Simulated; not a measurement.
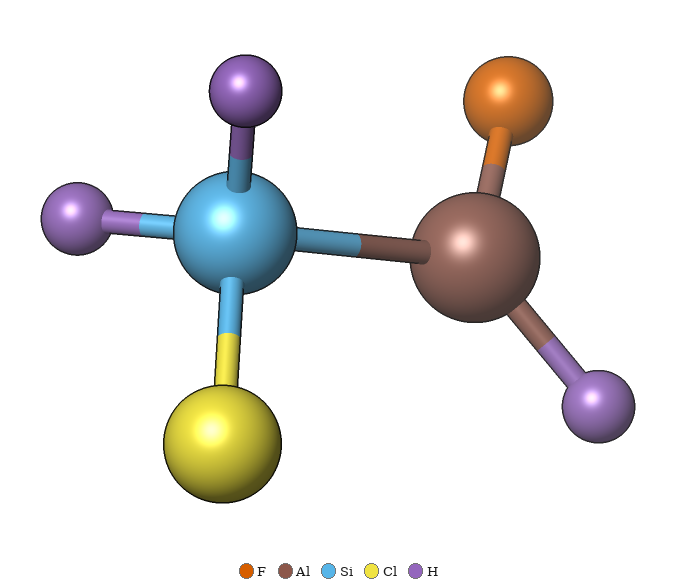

The geometry was computed by an optimisation with PBE0-D4/def2-TZVP. No frequency run is at hand to confirm it as a minimum. Method: RKS PBE0-D4/def2-TZVP.

Computed properties:

The species is AlClFH3Si (`[F][AlH][SiH2]Cl`).
- dipole moment: 0.07 D
- dispersion correction: −12.5 kJ/mol

The PBE0-D4/def2-TZVP relaxation behind this (7 atoms in its input) took 2.7 min (wall time) on 2 threads of Arm Neoverse V2. The host was shared, and the program was a development build.
